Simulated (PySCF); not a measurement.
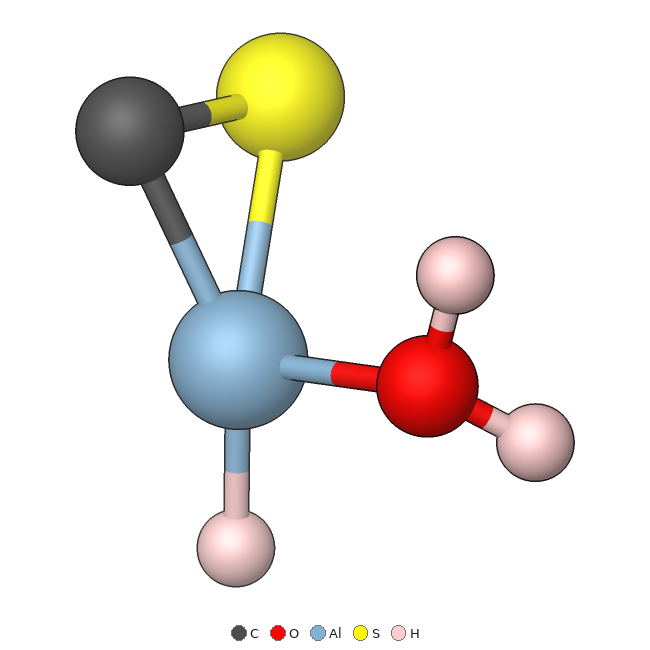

Computed geometry: PBE0-D4/def2-TZVP optimisation. No frequency run is at hand to confirm it as a minimum. Method: RHF-CCSD(T), frozen core/def2-TZVPP, density fitting (PySCF 2.14.0).

Computed properties:

The species is CH3AlOS.
- T1 diagnostic: 0.022

Timing: the CCSD(T)/def2-TZVPP run behind this (7 atoms in its input) needed 4.8 min of wall time on 2 threads of AMD EPYC 7B13. The host was shared, so the time is rough.
